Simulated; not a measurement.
# Band structure of 1T-ZrS₂ 3 layers in an electric field

1T-ZrS₂ 3 layers, a = 3.639 Å in the plane. Computed with PBE (a plane-wave cutoff of 420 eV and 18 × 18 × 1 k-points). The field stands at right angles to the layer. Each panel has its zero at its own valence-band top.

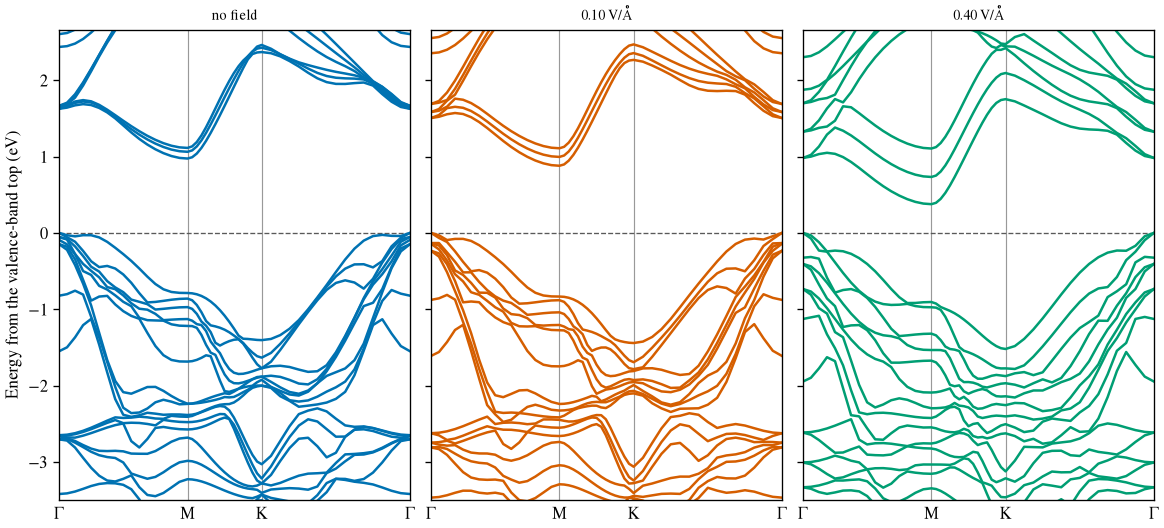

| field | gap on the path (eV) | smallest vertical gap (eV) | valence top | conduction bottom |
| --- | --- | --- | --- | --- |
| no field | 0.97 | 1.62 | Γ | M |
| 0.10 V/Å | 0.88 | 1.50 | Γ | M |
| 0.40 V/Å | 0.38 | 0.98 | Γ | M |

The gap on this path is largest with no field, 0.97 eV, and smallest with 0.40 V/Å, 0.38 eV. PBE as a rule gives too small a gap, so the measured one is probably larger.

Wall times of the underlying runs (PBE-D3(BJ), ZrS2, 9 atoms, k-mesh 18×18×1, cutoff 420 eV), all on 4 threads of Intel Xeon Platinum 8488C (Sapphire Rapids), shared host:

| run | runs | wall time |
| --- | --- | --- |
| SCF, bands and DOS | 1 | 24 s |
| SCF and bands | 2 | 23 to 24 s each |
